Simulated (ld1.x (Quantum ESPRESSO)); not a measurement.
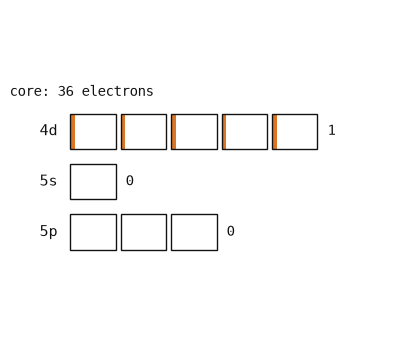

*The valence shells of the reference configuration: a box for each of the 2l + 1 orbitals, shaded by the share of the shell that is filled, with the electron count at the right.*

Run report: Rb, pseudopotential generation

Rubidium (Rb, Z = 37), core [Kr], reference valence 4d1 5s0 5p0, valence charge 1. Computed at this level: ultrasoft potential, PW91, scalar-relativistic, made with ld1.x (Quantum ESPRESSO) 7.5.

## Summary

- outcome: generated, but the overlap operator is not positive, so unusable; ld1.x warns of wrong node counts
- configuration tests: test run stopped at test 1 of 4 (negative rho)
- lowest eigenvalue of the overlap operator S in a Bessel basis (separate test): -0.87 (s channel); it is negative, so in a basis up to 400 Ry S is not positive definite
- density cutoff estimated by the generator: 45 Ry
- range over which the phases arctan(r u′/u) at the test radius agree within 0.05 rad (a looser test near the poles than one of phase shifts): s: up to about -0.1 Ry; p: between about -0.4 and 2.5 Ry; d: up to about 4.1 Ry
- hardware: 1 CPU thread, shared host
- wall time: 0.81 s

## Remarks

The s and p channels couldn't be tested for ghost states or cutoffs, since the overlap operator isn't positive definite there. ld1.x warns that it found 1 node in place of 0 for 5s and 1 node in place of 0 for 5p. It picks states by counting nodes, so it can end on another state than the one meant. The reference test prints no difference at all for these shells, which can mean that ld1.x kept the all-electron value without solving for the state.

## Input file
```
 &input
   title='Rb', zed=37., rel=1, dft='PW91', iswitch=3,
   config='[Kr] 4d1 5s0 5p0',
   nld=3, rlderiv=4.10, eminld=-2.0, emaxld=5.0, deld=0.02
 /
 &inputp
   pseudotype=3, tm=.true., lloc=-1, rcloc=2.80,
   nlcc=.false.,
   which_augfun='PSQ', rmatch_augfun_nc=.true.,
   file_pseudopw='Rb.UPF', file_wfcaegen='ae.wfc', file_wfcncgen='nc.wfc', file_beta='beta', file_chi='chi', file_wfcusgen='us.wfc'
 /
6
5S  1  0   0.00   0.00  3.05  3.70  0.0
5S  1  0   0.00   0.25  3.05  3.70  0.0
5P  2  1   0.00   0.00  2.70  3.55  0.0
5P  2  1   0.00   1.45  2.70  3.55  0.0
4D  3  2   1.00   0.00  3.54  3.76  0.0
4D  3  2   0.00   2.75  3.54  3.76  0.0
 &test
   configts(1)='4d1 5s0 5p0'
 /
```

## Input of the test run
```
 &input
   title='Rb', zed=37., rel=1, dft='PW91', iswitch=2,
   config='[Kr] 4d1 5s0 5p0'
 /
 &test
   file_pseudo='Rb.UPF', nconf=5,
   configts(1)='4d1 5s0 5p0',
   configts(2)='4d0 5s1 5p0',
   configts(3)='4d0 5s0.5 5p0',
   configts(4)='4d0 5s0 5p1',
   configts(5)='4d0.5 5s0.5 5p0'
 /
```

Command:
```bash
ld1.x < Rb.in > Rb.out
```

## The program's output
```
     Program LD1 v.7.5
     --------------------------- All-electron run ----------------------------

     Rb
     scalar relativistic calculation

     atomic number is 37.00
     dft =PW91   lsd =0 sic =0 latt =0  beta=0.20 tr2=1.0E-14
     Exchange-correlation= PW91
                           (   1   4   2   2   0   0   0)
     mesh =1219 r(mesh) = 100.89517 a.u. xmin = -7.00 dx = 0.01250
     1 Ry =  13.60569312 eV, c = 137.03599908

     n l     nl                  e(Ry)          e(Ha)          e(eV)
     1 0     1S 1( 2.00)     -1105.2446      -552.6223    -15037.6185
     2 0     2S 1( 2.00)      -147.7267       -73.8634     -2009.9244
     2 1     2P 1( 6.00)      -130.9870       -65.4935     -1782.1689
     3 0     3S 1( 2.00)       -21.9978       -10.9989      -299.2953
     3 1     3P 1( 6.00)       -16.6286        -8.3143      -226.2432
     4 0     4S 1( 2.00)        -2.4398        -1.2199       -33.1949
     4 1     4P 1( 6.00)        -1.2674        -0.6337       -17.2432
     3 2     3D 1(10.00)        -7.7442        -3.8721      -105.3657
     4 2     4D 1( 1.00)        -0.0465        -0.0232        -0.6322
     5 0     5S 1( 0.00)        -0.2099        -0.1050        -2.8564
     5 1     5P 1( 0.00)        -0.0976        -0.0488        -1.3286

     final scf error:  9.0E-15 reached in  33 iterations

     Etot =   -5963.407798 Ry,   -2981.703899 Ha,  -81136.296461 eV

     Ekin =    6107.420278 Ry,    3053.710139 Ha,   83095.686069 eV
     Encl =  -14367.132883 Ry,   -7183.566442 Ha, -195474.801066 eV
     Eh   =    2498.783127 Ry,    1249.391563 Ha,   33997.676401 eV
     Exc  =    -202.478318 Ry,    -101.239159 Ha,   -2754.857864 eV

     normalization and overlap integrals

     s(1S/1S) =  1.000000  <r> =   0.0403  <r2> =    0.0022  r(max) =   0.0264
     s(2S/2S) =  1.000000  <r> =   0.1778  <r2> =    0.0373  r(max) =   0.1498
     s(2P/2P) =  1.000000  <r> =   0.1551  <r2> =    0.0294  r(max) =   0.1196
     s(3S/3S) =  1.000000  <r> =   0.5106  <r2> =    0.2995  r(max) =   0.4500
     s(3P/3P) =  1.000000  <r> =   0.5188  <r2> =    0.3145  r(max) =   0.4444
     s(4S/4S) =  1.000000  <r> =   1.4543  <r2> =    2.4132  r(max) =   1.2543
     s(4P/4P) =  1.000000  <r> =   1.7221  <r2> =    3.4426  r(max) =   1.4213
     s(3D/3D) =  1.000000  <r> =   0.5253  <r2> =    0.3381  r(max) =   0.3922
     s(4D/4D) =  1.000000  <r> =   7.9310  <r2> =   80.1529  r(max) =   7.1284
     s(5S/5S) =  1.000000  <r> =   5.1460  <r2> =   30.7472  r(max) =   4.0616
     s(5P/5P) =  1.000000  <r> =   7.7040  <r2> =   68.0596  r(max) =   6.6133

     ------------------------ End of All-electron run ------------------------

     --------------------- Generating US pseudopotential ---------------------

      Generating local potential from pseudized AE potential:
      Matching radius rcloc =   2.8000

      Local pseudo, rcloc= 2.827 Estimated cut-off energy=     3.09 Ry
      Wfc-us  5S rcutus= 3.721  Estimated cut-off energy=     8.81 Ry
      Wfc-us  5S rcutus= 3.721  Estimated cut-off energy=     3.81 Ry
      Wfc-us  5P rcutus= 3.540  Estimated cut-off energy=    13.23 Ry
      Wfc-us  5P rcutus= 3.540  Estimated cut-off energy=     7.67 Ry
      Wfc-us  4D rcutus= 3.721  Estimated cut-off energy=     7.95 Ry
      Wfc-us  4D rcutus= 3.721  Estimated cut-off energy=    10.37 Ry

     Q pseudized with Bessel functions
     Expected ecutrho=      44.9959 due to l1=  1   l2=  2

     ------------------- End of pseudopotential generation -------------------

     --------------------------- All-electron run ----------------------------

     Rb
     scalar relativistic calculation

     atomic number is 37.00
     dft =PW91   lsd =0 sic =0 latt =0  beta=0.20 tr2=1.0E-14
     Exchange-correlation= PW91
                           (   1   4   2   2   0   0   0)
     mesh =1219 r(mesh) = 100.89517 a.u. xmin = -7.00 dx = 0.01250
     1 Ry =  13.60569312 eV, c = 137.03599908

     n l     nl                  e(Ry)          e(Ha)          e(eV)
     1 0     1S 1( 2.00)     -1105.2446      -552.6223    -15037.6185
     2 0     2S 1( 2.00)      -147.7267       -73.8634     -2009.9244
     2 1     2P 1( 6.00)      -130.9870       -65.4935     -1782.1689
     3 0     3S 1( 2.00)       -21.9978       -10.9989      -299.2953
     3 1     3P 1( 6.00)       -16.6286        -8.3143      -226.2432
     4 0     4S 1( 2.00)        -2.4398        -1.2199       -33.1949
     4 1     4P 1( 6.00)        -1.2674        -0.6337       -17.2432
     3 2     3D 1(10.00)        -7.7442        -3.8721      -105.3657
     4 2     4D 1( 1.00)        -0.0465        -0.0232        -0.6322
     5 0     5S 1( 0.00)        -0.2099        -0.1050        -2.8564
     5 1     5P 1( 0.00)        -0.0976        -0.0488        -1.3286

     final scf error:  9.0E-15 reached in  33 iterations

     Etot =   -5963.407798 Ry,   -2981.703899 Ha,  -81136.296461 eV

     Ekin =    6107.420278 Ry,    3053.710139 Ha,   83095.686069 eV
     Encl =  -14367.132883 Ry,   -7183.566442 Ha, -195474.801066 eV
     Eh   =    2498.783127 Ry,    1249.391563 Ha,   33997.676401 eV
     Exc  =    -202.478318 Ry,    -101.239159 Ha,   -2754.857864 eV

     normalization and overlap integrals

     s(1S/1S) =  1.000000  <r> =   0.0403  <r2> =    0.0022  r(max) =   0.0264
     s(2S/2S) =  1.000000  <r> =   0.1778  <r2> =    0.0373  r(max) =   0.1498
     s(2P/2P) =  1.000000  <r> =   0.1551  <r2> =    0.0294  r(max) =   0.1196
     s(3S/3S) =  1.000000  <r> =   0.5106  <r2> =    0.2995  r(max) =   0.4500
     s(3P/3P) =  1.000000  <r> =   0.5188  <r2> =    0.3145  r(max) =   0.4444
     s(4S/4S) =  1.000000  <r> =   1.4543  <r2> =    2.4132  r(max) =   1.2543
     s(4P/4P) =  1.000000  <r> =   1.7221  <r2> =    3.4426  r(max) =   1.4213
     s(3D/3D) =  1.000000  <r> =   0.5253  <r2> =    0.3381  r(max) =   0.3922
     s(4D/4D) =  1.000000  <r> =   7.9310  <r2> =   80.1529  r(max) =   7.1284
     s(5S/5S) =  1.000000  <r> =   5.1460  <r2> =   30.7472  r(max) =   4.0616
     s(5P/5P) =  1.000000  <r> =   7.7040  <r2> =   68.0596  r(max) =   6.6133

     ------------------------ End of All-electron run ------------------------

     Computing logarithmic derivative in   4.08717

       Warning: n=1, l=0 expected 0 nodes, found 1
       Setting wfc to zero for this iteration
       (This warning will only be printed once per wavefunction)

       Zero norm: self consistency problem; state:  2 (l=  0, j=0.0)

       Warning: n=2, l=1 expected 0 nodes, found 1
       Setting wfc to zero for this iteration
       (This warning will only be printed once per wavefunction)

       Zero norm: self consistency problem; state:  3 (l=  1, j=0.0)
     Computing logarithmic derivative in   4.08717
     Computing the partial wave expansion
     R is outside the sphere for l=    0 j= 0.00
     R is outside the sphere for l=    0 j= 0.00
     R is outside the sphere for l=    1 j= 0.00
     R is outside the sphere for l=    1 j= 0.00
     R is outside the sphere for l=    2 j= 0.00
     R is outside the sphere for l=    2 j= 0.00

     ---------------------- Testing the pseudopotential ----------------------

     Rb
     scalar relativistic calculation

     atomic number is 37.00   valence charge is  1.00
     dft =PW91   lsd =0 sic =0 latt =0  beta=0.20 tr2=1.0E-14
     mesh =1219 r(mesh) = 100.89517 xmin = -7.00 dx = 0.01250

     n l     nl             e AE (Ry)        e PS (Ry)    De AE-PS (Ry)
     3 2     4D   1( 1.00)       -0.04647       -0.04647       -0.00000
     1 0     5S   1( 0.00)       -0.20994       -0.20994        0.00000
     2 1     5P   1( 0.00)       -0.09765       -0.09765        0.00000

     eps = 6.4E-15  iter =  3

     Etot =   -5963.407798 Ry,   -2981.703899 Ha,  -81136.296461 eV
     Etotps =    -0.128864 Ry,      -0.064432 Ha,      -1.753288 eV

     Ekin =       0.261372 Ry,       0.130686 Ha,       3.556152 eV
     Encl =      -0.479852 Ry,      -0.239926 Ha,      -6.528717 eV
     Ehrt =       0.116337 Ry,       0.058168 Ha,       1.582844 eV
     Ecxc =      -0.112827 Ry,      -0.056413 Ha,      -1.535086 eV
     Epseu=       0.086105 Ry,       0.043053 Ha,       1.171519 eV

     ---------------------- End of pseudopotential test ----------------------
```

## Output of the test run (extracts)
```
     ---------------------- Testing the pseudopotential ----------------------

     Rb
     scalar relativistic calculation

     atomic number is 37.00   valence charge is  1.00
     dft =PW91   lsd =0 sic =0 latt =0  beta=0.20 tr2=1.0E-14
     mesh =1219 r(mesh) = 100.89517 xmin = -7.00 dx = 0.01250

     n l     nl             e AE (Ry)        e PS (Ry)    De AE-PS (Ry)
     3 2     4D   1( 1.00)       -0.04647       -0.04647       -0.00000
     1 0     5S   1( 0.00)       -0.20994       -0.20994        0.00000
     2 1     5P   1( 0.00)       -0.09765       -0.09765        0.00000

     eps = 2.6E-15  iter =  4

     Etot =   -5963.407798 Ry,   -2981.703899 Ha,  -81136.296461 eV
     Etotps =    -0.128864 Ry,      -0.064432 Ha,      -1.753289 eV

     Ekin =       0.261372 Ry,       0.130686 Ha,       3.556152 eV
     Encl =      -0.479852 Ry,      -0.239926 Ha,      -6.528718 eV
     Ehrt =       0.116337 Ry,       0.058168 Ha,       1.582844 eV
     Ecxc =      -0.112827 Ry,      -0.056413 Ha,      -1.535086 eV
     Epseu=       0.086105 Ry,       0.043053 Ha,       1.171519 eV

     ---------------------- End of pseudopotential test ----------------------
```

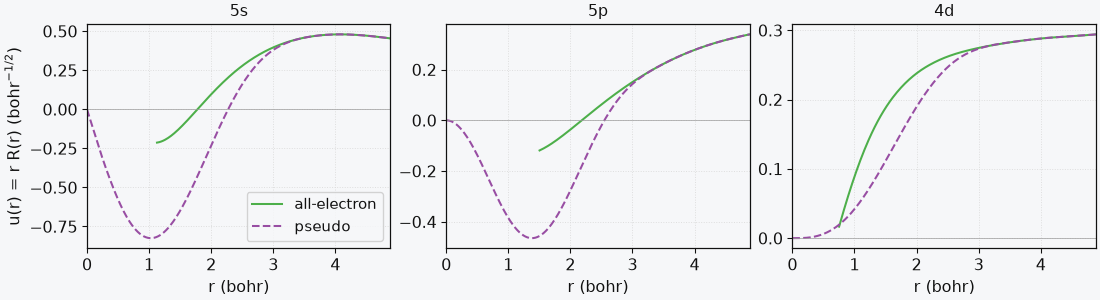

*Pseudo-waves (dashed) against the all-electron radial functions (solid). The innermost oscillations of some all-electron curves aren't drawn. Reference configuration 4d1 5s0 5p0.*

- Matching radii: 5s at 3.70 bohr; 5p at 3.55 bohr; 4d at 3.76 bohr. The curves merge smoothly, so the plot gives these only roughly.
- Nodes of the pseudo-waves: 5s has a node at about 2.3 bohr; 5p has a node at about 2.5 bohr; 4d has no node. The node in 5s and 5p is a flaw: the lowest valence state of a channel should be nodeless. The potential isn't sound: its overlap operator has a negative eigenvalue, -0.87. The s and p channels couldn't be tested for ghost states or cutoffs, since the overlap operator isn't positive definite there.

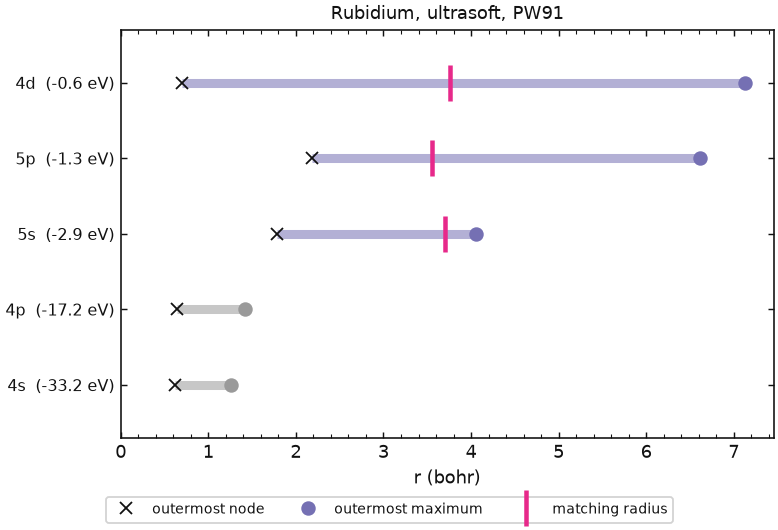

*Outer shells of the all-electron reference atom: each bar runs from the outermost node (or the nucleus) to the outermost maximum of u(r); the tick is the radius chosen for the pseudo-wave. Shells without a tick have no pseudo-wave of their own. Levels, nodes and maxima are from ld1.x, scalar-relativistic.*

- Radii against the shells: 5s: 3.70 bohr, between node and maximum; 5p: 3.55 bohr, between node and maximum; 4d: 3.76 bohr, between node and maximum.

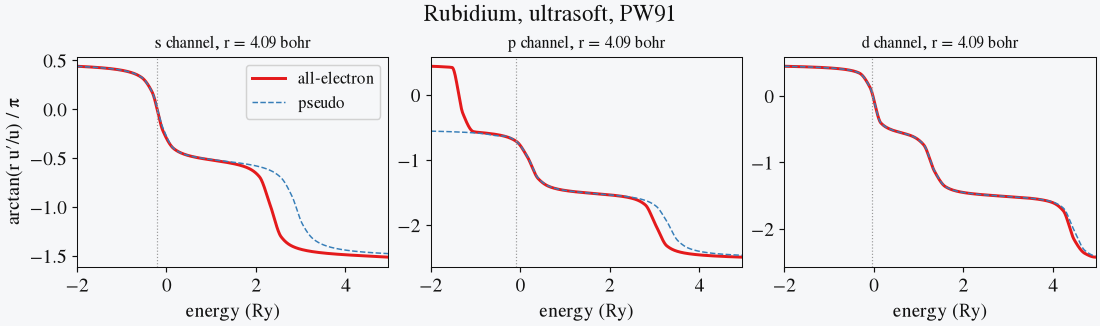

*Unwrapped phase arctan(r u′/u) in units of π against energy, all-electron (solid) and pseudo (dashed); the pseudo phase is matched to the all-electron one at the reference energy. Here u = r R(r). A near-vertical step is a level narrower than the spacing of the points behind the curves. The dotted line marks the reference energy of the channel.*

- Range over which the phases agree within 0.05 rad: s: up to about -0.1 Ry; p: between about -0.4 and 2.5 Ry; d: up to about 4.1 Ry.
- First channel to depart above its reference energy: the s channel: its phase error passes 0.05 rad 0.1 Ry above its reference energy, against 2.6 Ry for p.
